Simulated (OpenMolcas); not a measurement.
**C6H12 (cis-4-Methyl-2-pentene) at CCSD(T)/ANO-RCC-VDZ (DKH2)**

What is the energy change on altering one bond length of C6H12 (cis-4-Methyl-2-pentene) at CCSD(T)/ANO-RCC-VDZ (DKH2)? 

Program for the calculation: OpenMolcas 26.06.

## 1. Starting point

The species is C6H12 (18 atoms), meant as a singlet with charge 0. As SMILES, `C/C=C\C(C)C`. The shape is that of a GFN2-xTB optimisation. This is one conformer, not always the lowest.

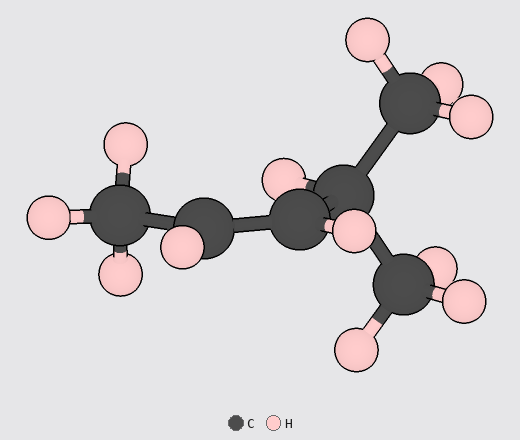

Viewed from a chosen angle; carbon dark grey, hydrogen pink.

## 2. The energy at CCSD(T)/ANO-RCC-VDZ (DKH2)

File coord.xyz:

```xyz
18

C      1.203610    -1.906910    -0.986920
C      1.674580    -0.706480    -0.222310
C      0.899320     0.245500     0.273050
C     -0.595260     0.322170     0.164500
C     -0.984890     1.537850    -0.679980
C     -1.214770     0.422820     1.559370
H      0.785500    -1.610870    -1.948630
H      0.430250    -2.441820    -0.438270
H      2.027940    -2.589950    -1.170920
H      2.745140    -0.632440    -0.083410
H      1.351710     1.071700     0.806630
H     -0.976260    -0.577760    -0.325090
H     -2.066510     1.602740    -0.776960
H     -0.624570     2.453210    -0.215060
H     -0.551060     1.464600    -1.674760
H     -0.868660     1.322230     2.064420
H     -0.936150    -0.438470     2.162570
H     -2.299910     0.461890     1.491760
```

File job.input:

```
&GATEWAY
Coord=coord.xyz
Basis=ANO-RCC-VDZ
Group=NoSym
&SEWARD
&SCF
PrOrbitals=1 1
&RASSCF
FileOrb=$Project.ScfOrb
Spin=1
Nactel=0 0 0
Inactive=24
Ras2=0
OutOrbitals=Canonical
OrbListing=Nothing
&MOTRA
JobIph
Frozen=6
&CCSDT
CCT
Triples=2
Iterations=50
Extrapolation=5 4
```

Run with:

```console
$ export MOLCAS_MEM=1860
$ pymolcas job.input > job.log
```

Standard output, cut to the lines that bear on the results:

```text
--- Start Module: gateway ---
[...]
--- Stop Module: gateway /rc=_RC_ALL_IS_WELL_ ---
[...]
      Basis functions           78
[...]
       Convergence after  10 Iterations
[...]
::    Total SCF energy                               -234.2092925884
[...]
      Total spin, S                                     0.0000000000
[...]
      Number of active orbitals                  0
[...]
      Spin quantum number                      0.0
[...]
      Active orbitals                            0
[...]
      Number of CSFs                             1
[...]
      Number of root(s) required                 1
[...]
      Convergence after  4 iterations
[...]
      Natural orbitals and occupation numbers for root  1
      ************************************************************************************************************************
      *                                                    Final results                                                     *
      ************************************************************************************************************************
[...]
::    RASSCF root number  1 Total energy:   -234.20929259
[...]
      Total electronic charge=   48.000000
      Total            charge=   -0.000000
[...]
      Dipole Moment (debye):
      Origin of the operator (angstrom)=    0.1284   -0.0111    0.0141
                   X= -2.2899E-01               Y= -1.8278E-01               Z= -1.6463E-01           Total=  3.3608E-01
      Quadrupole Moment (debye*angstrom):
[...]
--- Start Module: motra ---
[...]
      *** WARNING: Default frozen orbitals is overwritten by user input.
      *** Default values:   6
[...]
--- Stop Module: motra /rc=_RC_ALL_IS_WELL_ ---
--- Start Module: ccsdt ---
[...]
      Convergence after                    14  Iterations
      Total energy (diff) :    -234.82418763      -0.00000006
[...]
 METHOD                       : CCSD+T(CCSD)+<T3(1)WT1> = CCSD(T)
[...]
       CCSD     =      -234.8241876346944
[...]
--- Stop Module: ccsdt /rc=_RC_ALL_IS_WELL_ ---
[...]
```

Run time: 71 s. Hardware: 1 thread of Arm Neoverse V2, shared host; peak memory 0.48 GiB.

## 3. The distorted shape, same level

File coord.xyz:

```xyz
18

C      2.132865    -2.057883    -3.079201
C      2.603835    -0.857453    -2.314591
C      1.828575     0.094527    -1.819231
C      0.333995     0.171197    -1.927781
C     -0.055635     1.386877    -2.772261
C     -1.214770     0.422820     1.559370
H      1.714755    -1.761843    -4.040911
H      1.359505    -2.592793    -2.530551
H      2.957195    -2.740923    -3.263201
H      3.674395    -0.783413    -2.175691
H      2.280965     0.920727    -1.285651
H     -0.047005    -0.728733    -2.417371
H     -1.137255     1.451767    -2.869241
H      0.304685     2.302237    -2.307341
H      0.378195     1.313627    -3.767041
H     -0.868660     1.322230     2.064420
H     -0.936150    -0.438470     2.162570
H     -2.299910     0.461890     1.491760
```

File job.inp:

```
* C6H12 CCSD(T)
>>> EXPORT MOLCAS_PRINT=2
&GATEWAY
Coord=coord.xyz
Basis=ANO-RCC-VDZ
Group=NoSym
&SEWARD
&SCF
PrOrbitals=1 1
&RASSCF
FileOrb=$Project.ScfOrb
Spin=1
Nactel=0 0 0
Inactive=24
Ras2=0
OutOrbitals=Canonical
OrbListing=Nothing
&MOTRA
JobIph
Frozen=6
&CCSDT
CCT
Triples=2
Iterations=50
Extrapolation=5 4
```

Run with:

```console
$ export MOLCAS_MEM=1860
$ pymolcas job.inp > job.log
```

Standard output, cut to the lines that bear on the results:

```text
--- Start Module: gateway ---
[...]
--- Stop Module: gateway /rc=_RC_ALL_IS_WELL_ ---
[...]
      Basis functions           78
[...]
       Convergence after  14 Iterations
[...]
::    Total SCF energy                               -233.9430411532
[...]
      Total spin, S                                     0.0000000000
[...]
      Number of active orbitals                  0
[...]
      Spin quantum number                      0.0
[...]
      Active orbitals                            0
[...]
      Number of CSFs                             1
[...]
      Number of root(s) required                 1
[...]
      Convergence after  4 iterations
[...]
      Natural orbitals and occupation numbers for root  1
      ************************************************************************************************************************
      *                                                    Final results                                                     *
      ************************************************************************************************************************
[...]
::    RASSCF root number  1 Total energy:   -233.94304115
[...]
      Total electronic charge=   48.000000
      Total            charge=   -0.000000
[...]
      Dipole Moment (debye):
      Origin of the operator (angstrom)=    0.8917   -0.1351   -1.7044
                   X=  1.2472E+00               Y= -3.9644E-01               Z= -2.2840E+00           Total=  2.6323E+00
      Quadrupole Moment (debye*angstrom):
[...]
--- Start Module: motra ---
[...]
      *** WARNING: Default frozen orbitals is overwritten by user input.
      *** Default values:   6
[...]
--- Stop Module: motra /rc=_RC_ALL_IS_WELL_ ---
--- Start Module: ccsdt ---
[...]
      Convergence after                    23  Iterations
      Total energy (diff) :    -234.65021430      -0.00000001
[...]
 METHOD                       : CCSD+T(CCSD)+<T3(1)WT1> = CCSD(T)
[...]
       CCSD     =      -234.6502142990884
[...]
--- Stop Module: ccsdt /rc=_RC_ALL_IS_WELL_ ---
[...]
```

It took 88 s on 1 thread of Arm Neoverse V2, shared host; peak memory 0.48 GiB.

## 4. What came out

Level: CCSD(T)/ANO-RCC-VDZ (DKH2), 6 core orbitals frozen.

| quantity | value |
| --- | --- |
| first shape: total energy | -234.84124 Eh |
| first shape: dipole moment (mean-field density) | 0.34 D |
| first shape: HOMO energy (Hartree–Fock orbitals) | -9.38 eV |
| first shape: LUMO energy (Hartree–Fock orbitals) | 2.45 eV |
| first shape: HOMO–LUMO gap (Hartree–Fock orbitals) | 11.83 eV |
| first shape: correlation energy (6 core orbitals frozen) | -631.9 mEh |
| first shape: (T) correction | -17.05 mEh |
| distorted shape: total energy | -234.70018 Eh |
| distorted shape: dipole moment (mean-field density) | 2.63 D |
| distorted shape: HOMO energy (Hartree–Fock orbitals) | -5.97 eV |
| distorted shape: LUMO energy (Hartree–Fock orbitals) | -0.74 eV |
| distorted shape: HOMO–LUMO gap (Hartree–Fock orbitals) | 5.23 eV |
| distorted shape: correlation energy (6 core orbitals frozen) | -757.1 mEh |
| distorted shape: (T) correction | -49.97 mEh |
| energy change with the C4–C6 bond stretched from 1.530 to 3.824 Å | 3.838 eV |

**Reading.** One bond (distorted shape) is far stretched, which a spin-restricted single reference describes badly; perturbation theory on it can break down and give far too much correlation. With the C4–C6 bond stretched from 1.530 to 3.824 Å the energy rises by 3.84 eV (370 kJ/mol). The first shape isn't relaxed at this level, so the change isn't measured from a minimum. A restricted reference can't describe the breaking bond well at this length. The triples (first shape) make up 2.7 % of the correlation energy. The triples (distorted shape) make up 6.6 % of the correlation energy.
